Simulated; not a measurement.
# Puckered GeS monolayer in a perpendicular field

Wanted: the out-of-plane response of the puckered GeS monolayer. A positive field points along +c.

Calculated with an electronic-structure code; plane-wave DFT, PBE-D3(BJ), built-in PAW, in the first sound run; inputs show where later runs differ.

### 1. Starting point

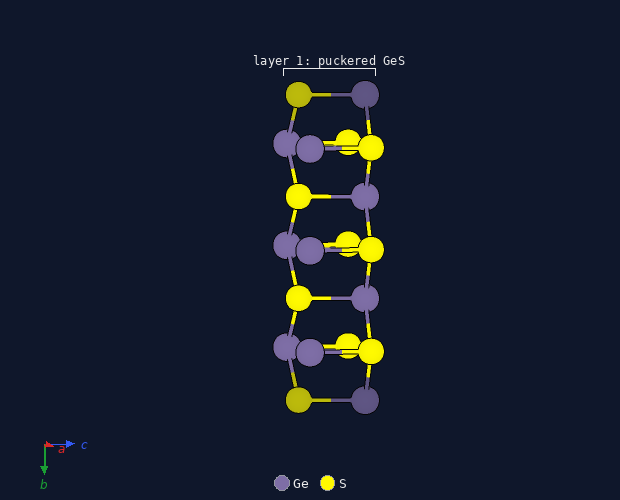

The starting structure, seen from the side, with the c axis across the page (germanium purple, sulfur yellow). 1×2×1 cells are drawn. Some periodic images of atoms are drawn too.

The cell holds 4 atoms: 2 Ge and 2 S. Cell: a = 4.470 Å, b = 3.670 Å, c = 20.440 Å, α = 90.0°, β = 90.0°, γ = 90.0°. Vacuum lies along c.

### 2. Relaxation

The starting cell is a guess, so the in-plane lattice and the atoms are relaxed first, with the slab cut off from its images along the normal. The program lengthens the vector along the normal by itself, so c and the volume that it reports differ from the typed ones.

Contents of input.yaml:

```yaml
crystal:
  lattice:
    - [4.47, 0.0, 0.0]
    - [0.0, 3.67, 0.0]
    - [0.0, 0.0, 20.44]
  atoms:
    - { symbol: Ge, position: [0.06, 0.0, 0.4403131115] }
    - { symbol: S, position: [0.44, 0.5, 0.4452054795] }
    - { symbol: S, position: [0.94, 0.0, 0.5547945205] }
    - { symbol: Ge, position: [0.56, 0.5, 0.5596868885] }
  periodic: [true, true, false]
kpoints:
  mp_grid: { grid: [8, 8, 1] }
hamiltonian:
  xc: pbe
  dispersion: d3bj
scf:
  occupations: { method: fermi_dirac, width: 0.05 }
  convergence: { dr2_threshold: 1.0e-09 }
relax:
  f_tol: 0.004
  max_steps: 90
  cell: {}
output:
  write_potential: true
  write_density: true
  volumetric_format: npy
```

On the command line:

```
$ dft run input.yaml --threads 2 --pin off --max-ram 3072MiB --backend cpu --events-out ev --progress --plain --runs-dir out
```

Numbers of over 12 decimals in the logs are rounded to 6 here.

What it wrote:

```text
Warning: crystal.periodic: the lattice vector that does not repeat stood 0.000° off the slab's normal, 20.440 Å along it as the deck builds it. The run solves the slab on a vector along the normal, 28.680 Å long, with every atom where it was (on the deck's vector they left 18.00 Å outside them, and the widest stretch free of ions among them is 2.24 Å). A fractional position that the run reports is one of the run's ce [...]
Warning: relax.cell: scf.convergence.dr2_threshold = 1e-9 eV is looser than the 2.58475408571e-10 eV advised for a relaxation that steers and ends on the stress (1e-10 eV for each atom of the cell: 4, times the square of relax.cell.stress_2d_tol = 0.05 N/m over 12.4 Å (the atoms' height at the walk's start and 5 Å past either face), 4.019e-2 GPa, over a crystal's default 0.05). What an SCF threshold leaves in a stress goes as its square root, and in the free energy as the threshold itself, and one threshold admits the most on a small cell: [figures from the program's tests cut] Set scf.convergence.dr2_threshold to 2.58475408571e-10 eV or tighter. [rest of the remark cut]
crystal.periodic: the lattice vector that does not repeat stood 0.000° off the slab's normal, 20.440 Å along it as the deck builds it. The run solves the slab on a vector along the normal, 28.680 Å long, with every atom where it was (on the deck's vector they left 18.00 Å outside them, and the widest stretch free of ions among them is 2.24 Å). A fractional position that the run reports is one of the run's cell, which [...]
Engine: dft, aarch64-unknown-linux-gnu
Pseudopotentials: kind: paw
Pseudopotential: Ge, paw, valence charge 14, recommended cutoff 420 eV (normal), Ge.paw
Pseudopotential: S, paw, valence charge 6, recommended cutoff 420 eV (normal), S.paw
Functional definition: PBE
  parameter kappa = 0.804
  parameter beta = 0.066725
  exchange = pbe_x(kappa = kappa, mu = beta*pi^2/3)
  correlation = pbe_c(beta = beta)
Crystal: 4 atoms, lattice volume = 470.493 Å³
Basis set: ecut = 420 eV, 9193 PW (Γ), exchange–correlation on 60×50×384 points (8 copies of the dense FFT grid, shifted against one another)
Bands: 24, of which v1, the nominal top of the filled ones, is band 20 counted from 1 (19 counted from 0)
Symmetry: 4 space group operations
Space group: Pmn21 (ITA 31), of the structure as read, at distance tolerance 7.8e-5 Å
k-points: 25 of 64 (time reversal used)
Non-local potential: Ge, projectors of the file, l = 0: 2, l = 1: 2, l = 2: 3, l = 3: 1
Non-local potential: S, projectors of the file, l = 0: 2, l = 1: 2, l = 2: 2
PAW form: soft (Blöchl's): semilocal exchange-correlation on the pseudo side does not see the compensation charge
PAW one-centre angular grid: Ge, 590 points (default); XC on 64 Gauss nodes
PAW one-centre angular grid: S, 110 points (default); XC on 64 Gauss nodes
Initial density: superposition of atomic densities (neutral atoms: chi_scale 0, normalization atom), corrected by the library's trained network
Initial wavefunctions: pseudopotential atomic-orbital guess
Functional: x = pbe(κ = 0.804, μ = 0.219515), c = pbe(β = 0.066725)
SCF iter   1: F=—  HF=-10395.873789 eV  |F-HF|=—  |Δ(HF+E_count)|=         —  Δρ=1.06e-3  dr2=8.65e-3  ethr=1.77e-3  ⟨swp⟩=9.1  Hψ=3378  notcnv=0
preconditioner: auto → Resta (q_TF=auto, 1.809 Å⁻¹)  ε∞=1.8  [insulator: Δε(μ)=1.526 eV  Ē_g=8.571 eV  σ=0.050 eV  W_gap=1.00  n_scr=48 (ndim 8)  ℏωp=7.7 eV  f_vac=0.770  D(μ)=0.00/eV (n_scr^D=0)  ε∞_Penn≈1.8  vacuum switching on, ρ_ref=5.3e-3 e/Å³]
SCF iter   2: F=—  HF=-10395.872755 eV  |F-HF|=—  |Δ(HF+E_count)|=   1.03e-3  Δρ=4.50e-4  dr2=1.29e-3  ethr=2.16e-5  ⟨swp⟩=3.4  Hψ=1676  notcnv=0
SCF iter   3: F=—  HF=-10395.873147 eV  |F-HF|=—  |Δ(HF+E_count)|=   3.92e-4  Δρ=1.70e-4  dr2=2.22e-4  ethr=3.22e-6  ⟨swp⟩=2.6  Hψ=1186  notcnv=0
SCF iter   4: F=—  HF=-10395.873164 eV  |F-HF|=—  |Δ(HF+E_count)|=   1.71e-5  Δρ=5.80e-5  dr2=2.98e-5  ethr=5.55e-7  ⟨swp⟩=2.5  Hψ=1173  notcnv=0
SCF iter   5: F=—  HF=-10395.873210 eV  |F-HF|=—  |Δ(HF+E_count)|=   4.59e-5  Δρ=1.73e-5  dr2=1.64e-6  ethr=7.45e-8  ⟨swp⟩=2.8  Hψ=955  notcnv=0
SCF iter   6: F=—  HF=-10395.873189 eV  |F-HF|=—  |Δ(HF+E_count)|=   2.05e-5  Δρ=7.58e-6  dr2=1.81e-7  ethr=4.11e-9  ⟨swp⟩=2.7  Hψ=1204  notcnv=0
SCF iter   7: F=—  HF=-10395.873190 eV  |F-HF|=—  |Δ(HF+E_count)|=   3.01e-7  Δρ=1.33e-6  dr2=8.30e-9  ethr=4.53e-10  ⟨swp⟩=2.6  Hψ=1178  notcnv=0
SCF iter   8: F=-10395.873190 eV  HF=-10395.873190 eV  |F-HF|=3.39e-9  |Δ(HF+E_count)|=   2.91e-8  Δρ=3.53e-7  dr2=6.59e-10  ethr=2.50e-12  ⟨swp⟩=11.6  Hψ=4687  notcnv=0
SCF 1 converged in 8 iterations: F = -10395.873190 eV  dr2 = 6.59e-10
  greatest PAW one-centre occupation: 0.998 electrons in one spin orbital (limit 2), on the Ge atom at site 3 (counted from 0), in its partial waves of l = 2
relax step   1: F+E_penalty+E_count = -10395.87318976 eV  Δ(F+E_penalty+E_count) = +0.000e0 eV  max|allowed force component| = 1.412e-1 eV/Å  Δτ_max = 0.0000 Å  P = -1.106 N/m  Ω = 470.493 Å³  fix = [c, alpha, beta]  reactions: c +0.000 N/m  (8 SCF iters, accepted)
Crystal: 4 atoms, lattice volume = 461.475 Å³
Basis set: ecut = 420 eV, 9021 PW (Γ), exchange–correlation on 60×50×384 points (8 copies of the dense FFT grid, shifted against one another)
Initial density: handed on by an earlier stage of this run
Initial wavefunctions: those handed on with the density
iter 1 solved again at ethr=1.09e-5 eV; its pass at ethr=3.10e-3 eV (dr2=4.37e-3 eV) is discarded
SCF iter   1: F=—  HF=-10395.897665 eV  |F-HF|=—  |Δ(HF+E_count)|=         —  Δρ=1.07e-3  dr2=4.53e-3  ethr=1.09e-5  ⟨swp⟩=2.5  Hψ=4144  notcnv=0
preconditioner: auto → Resta (q_TF=auto, 1.815 Å⁻¹)  ε∞=1.8  [insulator: Δε(μ)=1.540 eV  Ē_g=8.636 eV  σ=0.050 eV  W_gap=1.00  n_scr=48 (ndim 8)  ℏωp=7.7 eV  f_vac=0.770  D(μ)=0.00/eV (n_scr^D=0)  ε∞_Penn≈1.8  vacuum switching on, ρ_ref=5.4e-3 e/Å³]
SCF iter   2: F=—  HF=-10395.897033 eV  |F-HF|=—  |Δ(HF+E_count)|=   6.33e-4  Δρ=5.87e-4  dr2=8.98e-4  ethr=1.09e-5  ⟨swp⟩=2.0  Hψ=771  notcnv=0
SCF iter   3: F=—  HF=-10395.897060 eV  |F-HF|=—  |Δ(HF+E_count)|=   2.68e-5  Δρ=1.44e-4  dr2=1.20e-4  ethr=2.25e-6  ⟨swp⟩=2.4  Hψ=929  notcnv=0
SCF iter   4: F=—  HF=-10395.897045 eV  |F-HF|=—  |Δ(HF+E_count)|=   1.45e-5  Δρ=3.30e-5  dr2=4.22e-6  ethr=3.00e-7  ⟨swp⟩=2.8  Hψ=970  notcnv=0
SCF iter   5: F=—  HF=-10395.897087 eV  |F-HF|=—  |Δ(HF+E_count)|=   4.22e-5  Δρ=1.01e-5  dr2=5.25e-7  ethr=1.05e-8  ⟨swp⟩=3.6  Hψ=1259  notcnv=0
SCF iter   6: F=—  HF=-10395.897066 eV  |F-HF|=—  |Δ(HF+E_count)|=   2.17e-5  Δρ=3.91e-6  dr2=6.67e-8  ethr=1.31e-9  ⟨swp⟩=2.7  Hψ=1153  notcnv=0
[...]
SCF iter   2: F=—  HF=-10395.904379 eV  |F-HF|=—  |Δ(HF+E_count)|=   1.74e-4  Δρ=3.47e-4  dr2=3.63e-4  ethr=3.87e-6  ⟨swp⟩=2.0  Hψ=758  notcnv=0
SCF iter   3: F=—  HF=-10395.904412 eV  |F-HF|=—  |Δ(HF+E_count)|=   3.24e-5  Δρ=7.36e-5  dr2=5.70e-5  ethr=9.07e-7  ⟨swp⟩=2.0  Hψ=850  notcnv=0
SCF iter   4: F=—  HF=-10395.904448 eV  |F-HF|=—  |Δ(HF+E_count)|=   3.67e-5  Δρ=2.61e-5  dr2=2.78e-6  ethr=1.42e-7  ⟨swp⟩=3.1  Hψ=1029  notcnv=0
SCF iter   5: F=—  HF=-10395.904430 eV  |F-HF|=—  |Δ(HF+E_count)|=   1.88e-5  Δρ=7.75e-6  dr2=4.76e-7  ethr=6.94e-9  ⟨swp⟩=2.8  Hψ=1188  notcnv=0
SCF iter   6: F=—  HF=-10395.904430 eV  |F-HF|=—  |Δ(HF+E_count)|=   4.82e-8  Δρ=1.93e-6  dr2=2.06e-8  ethr=1.19e-9  ⟨swp⟩=2.9  Hψ=1215  notcnv=0
SCF iter   7: F=—  HF=-10395.904430 eV  |F-HF|=—  |Δ(HF+E_count)|=   2.90e-8  Δρ=6.53e-7  dr2=1.46e-9  ethr=5.15e-11  ⟨swp⟩=3.4  Hψ=1193  notcnv=0
SCF iter   8: F=-10395.904430 eV  HF=-10395.904430 eV  |F-HF|=6.55e-10  |Δ(HF+E_count)|=   9.48e-9  Δρ=1.72e-7  dr2=1.03e-10  ethr=2.50e-12  ⟨swp⟩=10.2  Hψ=4081  notcnv=0
SCF 3 converged in 8 iterations: F = -10395.904430 eV  dr2 = 1.03e-10
relax step   3: F+E_penalty+E_count = -10395.90442965 eV  Δ(F+E_penalty+E_count) = -7.364e-3 eV  max|allowed force component| = 3.210e-2 eV/Å  Δτ_max = 0.0248 Å  P = +0.122 N/m  Ω = 454.554 Å³  energy of the carried Pulay correction = +3.405e-4 eV  fix = [c, alpha, beta]  reactions: c +0.000 N/m  (8 SCF iters, accepted)
[...]
relax step   4: F+E_penalty+E_count = -10395.90481821 eV  Δ(F+E_penalty+E_count) = -3.886e-4 eV  max|allowed force component| = 2.595e-2 eV/Å  Δτ_max = 0.0098 Å  P = +0.007 N/m  Ω = 454.338 Å³  energy of the carried Pulay correction = +3.452e-4 eV  fix = [c, alpha, beta]  reactions: c +0.000 N/m  (7 SCF iters, accepted)
[...]
relax step   5: F+E_penalty+E_count = -10395.90551433 eV  Δ(F+E_penalty+E_count) = -6.961e-4 eV  max|allowed force component| = 1.094e-2 eV/Å  Δτ_max = 0.0072 Å  P = -0.005 N/m  Ω = 454.038 Å³  energy of the carried Pulay correction = +3.517e-4 eV  fix = [c, alpha, beta]  reactions: c +0.000 N/m  (6 SCF iters, accepted)
[...]
relax step   6: F+E_penalty+E_count = -10395.90574672 eV  Δ(F+E_penalty+E_count) = -2.324e-4 eV  max|allowed force component| = 3.478e-3 eV/Å  Δτ_max = 0.0079 Å  P = +0.019 N/m  Ω = 453.081 Å³  energy of the carried Pulay correction = +3.726e-4 eV  fix = [c, alpha, beta]  reactions: c +0.000 N/m  (6 SCF iters, accepted)
Initial wavefunctions: pseudopotential atomic-orbital guess (no wavefunctions were taken with the density)
iter 1 solved again at ethr=5.44e-7 eV; its pass at ethr=3.10e-3 eV (dr2=2.18e-4 eV) is discarded
SCF iter   1: F=—  HF=-10395.903745 eV  |F-HF|=—  |Δ(HF+E_count)|=         —  Δρ=4.88e-5  dr2=3.33e-7  ethr=5.44e-7  ⟨swp⟩=4.8  Hψ=5751  notcnv=0
eigensolver tolerance schedule: the retry pair's looser diagonalisation over-reported the residual by 653.07 of it (diagonalisation noise at 0.13 of the residual, at the tolerance the schedule requests for it); recorded, not acted on — ethr = c·dr2/N_el stays at c = 1.0e-1
preconditioner: auto → Resta (q_TF=auto, 1.821 Å⁻¹)  ε∞=1.8  [insulator: Δε(μ)=1.585 eV  Ē_g=8.668 eV  σ=0.050 eV  W_gap=1.00  n_scr=44 (ndim 8)  ℏωp=7.8 eV  f_vac=0.771  D(μ)=0.00/eV (n_scr^D=0)  ε∞_Penn≈1.8  vacuum switching on, ρ_ref=5.4e-3 e/Å³]
SCF iter   2: F=—  HF=-10395.904729 eV  |F-HF|=—  |Δ(HF+E_count)|=   9.84e-4  Δρ=2.48e-5  dr2=1.28e-7  ethr=8.32e-10  ⟨swp⟩=4.4  Hψ=1670  notcnv=0
SCF iter   3: F=—  HF=-10395.905298 eV  |F-HF|=—  |Δ(HF+E_count)|=   5.69e-4  Δρ=5.12e-6  dr2=7.90e-9  ethr=3.21e-10  ⟨swp⟩=3.3  Hψ=1031  notcnv=0
SCF iter   4: F=—  HF=-10395.905367 eV  |F-HF|=—  |Δ(HF+E_count)|=   6.93e-5  Δρ=4.46e-7  dr2=1.25e-9  ethr=1.97e-11  ⟨swp⟩=3.6  Hψ=1273  notcnv=0
SCF iter   5: F=-10395.905368 eV  HF=-10395.905368 eV  |F-HF|=9.38e-8  |Δ(HF+E_count)|=   3.81e-7  Δρ=1.23e-7  dr2=8.91e-11  ethr=2.50e-12  ⟨swp⟩=13.4  Hψ=4589  notcnv=0
SCF 7 converged in 5 iterations: F = -10395.905368 eV  dr2 = 8.91e-11
relax step   7: F+E_penalty+E_count = -10395.90536765 eV  Δ(F+E_penalty+E_count) = +3.791e-4 eV  max|allowed force component| = 3.464e-3 eV/Å  Δτ_max = 0.0000 Å  P = +0.020 N/m  Ω = 453.081 Å³  fix = [c, alpha, beta]  reactions: c +0.000 N/m  stress off target by 4.75e-2 N/m on what of the cell is left free  SCF on the basis re-selected at this cell (its energy is not comparable with the rows above)  (5 SCF iters)
basis re-selected at this cell: Δ(F+E_penalty+E_count) = +3.791e-4 eV, ΔP = +0.001 N/m vs the last step (what re-selecting the basis moved, of the pressure what is left beyond the Pulay correction that the steps carried, after the strain that the cell walked since its last selection, with what the two solves' SCF thresholds leave and, on support functions, any second-order correction that the steps lacked; it is no m [...]
WARN: The input density's exchange-correlation potential varies sharply where the density is thin. Do not read a vacuum level from v_tot or v_xc, or from such a field of the output density. On a cell that repeats whose density bears no net charge and no dipole along the vacuum's axis use v_es (v_loc + v_h of the components); under efield.dipole_correction with no amplitude use v_es + v_field, which holds any external [...]
SCF converged after 5 iterations
Free energy (F): -10395.905368 eV
Harris-Foulkes:  -10395.905368 eV  (|F-HF|=9.38e-8)
Internal energy: -10395.905368 eV  (E = F + TS)
E sigma→0 (E₀):  -10395.905368 eV
Entropy (-TS):   -0.000000 eV (-0.000 meV/atom)
Fermi energy:    -4.083509 eV
--- Per-component energies (eV) ---
  E_band       = -789.074682
  E_kinetic    = 431.115870
  E_local      = -57164.567308  (includes V_loc(G=0)·N_el)
  E_nonlocal   = 885.498818
  E_hartree    = 27988.810659
  E_xc         = -343.930493
  E_vxc        = -301.560293  (∫ρ·V_xc dr)
  E_paw        = -5230.279387  (= ΣΔE_a)
  E_vpaw       = -617.185362  (= ΣTr[D̂ρ^β])
  E_aug_tail   = 0.000603  (compensation charges beyond the density's cutoff)
  E_ewald      = 23038.327056
  E_disp       = -0.881185  (pairwise vdW)
  E_smearing   = -0.000000  (= −TS)
  E_closure    = -0.000000  (closes the sum)
  Σ components = -10395.905368   (vs F -10395.905368, Δ=0.00e0)
--- Forces (eV/Å), atoms counted from 1 ---
  atom   1  Ge     0.00346387     0.00000000    -0.00089049
  atom   2  S     -0.00346385     0.00000000    -0.00182084
  atom   3  S     -0.00346385     0.00000000     0.00182084
  atom   4  Ge     0.00346387     0.00000000     0.00089049
  max |Σ_I F_I| component: 4.59e-8 eV/Å
--- 2D stress c σ (N/m, compression-positive) ---
       -0.007945       0.000000       0.000000
        0.000000       0.047462       0.000000
        0.000000       0.000000       0.000000
  P = ½ c Tr σ = 0.0198 N/m
--- Band table (eV; the first three rows and the last of 25) ---
  k-point 0: bands = [... 16 lower, -7.9613, -6.6030, -6.5256, -5.0065, -3.2089, -1.9713, -1.2689, -0.5680]
  k-point 1: bands = [... 16 lower, -8.0619, -6.8185, -6.2627, -5.0932, -3.0813, -1.5855, -1.3807, -0.7977]
  k-point 2: bands = [... 16 lower, -7.8613, -6.9001, -5.9360, -5.3871, -2.6880, -2.6656, -1.4690, -1.1877]
  k-point 24: bands = [... 16 lower, -8.6068, -8.6068, -6.2858, -6.2858, -1.3228, -1.3228, -0.0109, -0.0109]
  the weakly bound empty levels are not read free of the cell's end (no_gap_told)
--- Relaxed structure (6 steps of the walk, 6 accepted, 1 SCFs on fresh bases) ---
  F+E_penalty+E_count = -10395.90536765 eV   max|allowed force component| = 3.464e-3 eV/Å   (the final SCF, on the basis selected at the relaxed cell)
  cell:  # Å, volume = 453.0809 Å³
    - [4.294951, 0.0, 0.0]
    - [0.0, 3.678225, 0.0]
    - [0.0, 0.0, 28.68000000376]
  atoms:
    - { symbol: Ge, position: [0.058221, 0, 0.311734] }
    - { symbol: S, position: [0.441779, 0.500000, 0.318815] }
    - { symbol: S, position: [0.941779, 0, 0.393877] }
    - { symbol: Ge, position: [0.558221, 0.500000, 0.400958] }
```

It took 77 s on 2 threads of Arm Neoverse V2, shared host; peak memory 0.67 GiB.

Step by step:

| step | energy less that of the first step (eV) | largest force component (eV/Å) | volume (Å³) |
| --- | --- | --- | --- |
| 1 | 0.0000 | 0.1412 | 470.49 |
| 2 | -0.0239 | 0.0968 | 461.48 |
| 3 | -0.0312 | 0.0321 | 454.55 |
| 4 | -0.0316 | 0.0260 | 454.34 |
| 5 | -0.0323 | 0.0109 | 454.04 |
| 6 | -0.0326 | 0.0035 | 453.08 |
| 7* | -0.0322 | 0.0035 | 453.08 |

Relaxation steps marked * repeat the geometry before them on a plane-wave basis chosen anew for their cell, so energy and pressure can jump there.

Forces are held to the 4 operations that the run works with; a distortion that breaks them can't arise in this run.

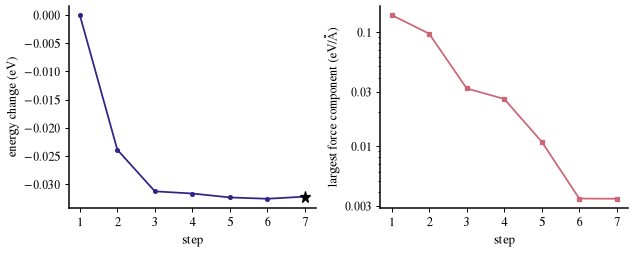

Energy and largest force along the relaxation. Stars mark steps on a basis chosen anew.

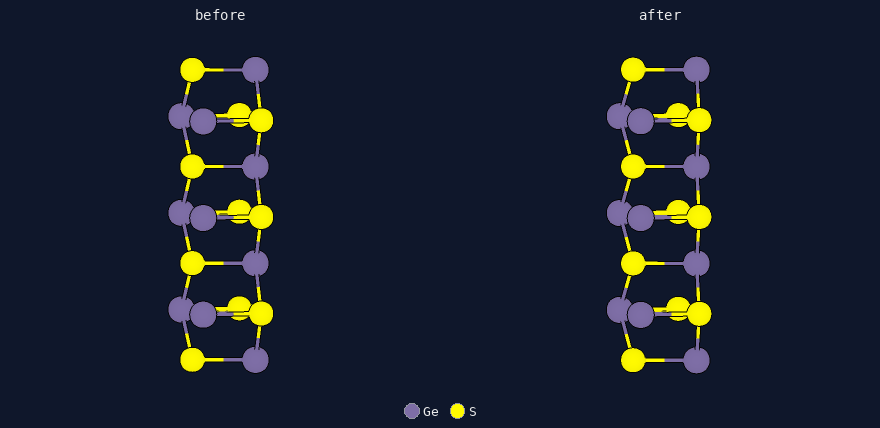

The structure before and after the relaxation, drawn at the same scale.

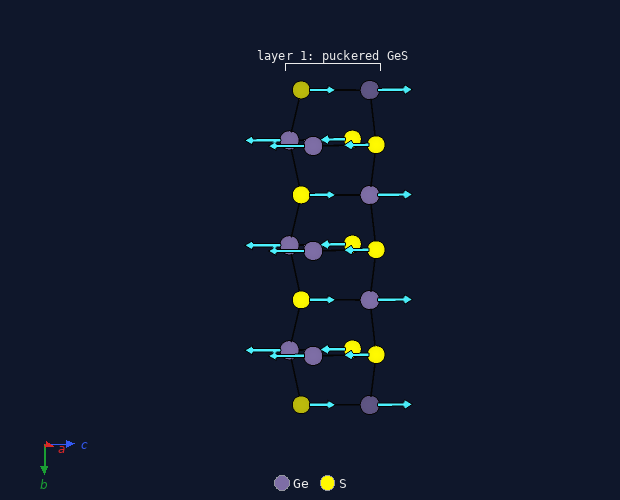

Displacements in the relaxation, exaggerated, measured against the changing cell; the longest in the cell stands for 0.06 Å. 1×2×1 cells are drawn. Some periodic images of atoms are drawn too.

| cell as run | before | after | change |
| --- | --- | --- | --- |
| a (Å) | 4.470 | 4.295 | -3.9 % |
| b (Å) | 3.670 | 3.678 | +0.2 % |

The atoms that moved most (Å, along periodic axes as changes of fractional coordinates times the final cell, across vacuum about the mean position):

| atom | dx | dy | dz | length |
| --- | --- | --- | --- | --- |
| Ge4 | -0.008 | 0.000 | 0.059 | 0.060 |
| Ge1 | -0.008 | 0.000 | -0.059 | 0.060 |
| S3 | 0.008 | 0.000 | -0.044 | 0.044 |
| S2 | 0.008 | 0.000 | 0.044 | 0.044 |

The relaxed structure:

```xyz
4
Lattice="4.2950 0.0000 0.0000 0.0000 3.6782 0.0000 0.0000 0.0000 28.6800" Properties=species:S:1:pos:R:3
Ge    0.2501    0.0000    8.9405
S     1.8974    1.8391    9.1436
S     4.0449    0.0000   11.2964
Ge    2.3975    1.8391   11.4995
```

The lattice constant a goes from 4.470 to 4.295 Å.

(Part 1 of 4 ends here.)

[Logs are printed without paths, hosts, clocks, repeated set-up lines and the standing remarks that a program may print on its own settings, such as how far it seeks lower states.]

[Hosts, paths, dates, database ids (printed as entryN), source tags and the programs' standing remarks are cut or masked in the printed files.]

[Maps of the electrostatic potential energy from the program leave out the sawtooth potential of an applied field or a dipole correction, so their vacuum need not be flat; planar profiles and work functions include it.]
